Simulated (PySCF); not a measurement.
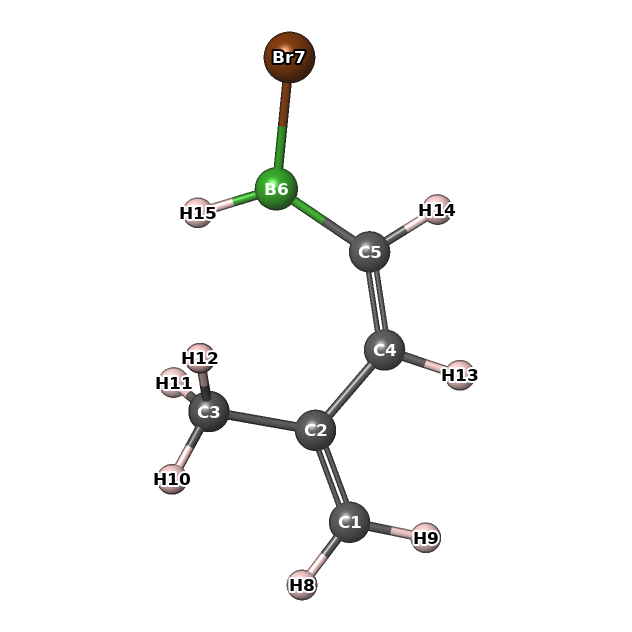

The geometry was computed by an optimisation with GFN2-xTB. No frequency run is at hand to confirm it as a minimum. Properties computed with B3LYP/pcJ-1 (pcSseg-1 on Br) indirect spin-spin coupling, non-relativistic, gas phase (PySCF 2.14.0). Isotopes: 11B, 13C, 1H.

Give the spin–spin coupling constants of these pairs, with the number of bonds between them: C5/B6, B6/H15, C4/B6, B6/H14, C2/B6, B6/H13.

```tsv
pair	bonds apart	J (Hz)
C5, B6	1	76.9
B6, H15	1	163.8
C4, B6	2	4.7
B6, H14	2	−3.8
C2, B6	3	2.3
B6, H13	3	12.5
```

The geometry is semi-empirical. Around B, Br such bond lengths and angles can be off by a tenth of an ångström or more and by several degrees, and values that hang on the shape move with them.

Timing: the PySCF run behind this (15 atoms in its input) needed 1.9 min of wall time on one thread of Arm Neoverse V1, with a peak memory of 1.3 GiB. The host was shared with other jobs.
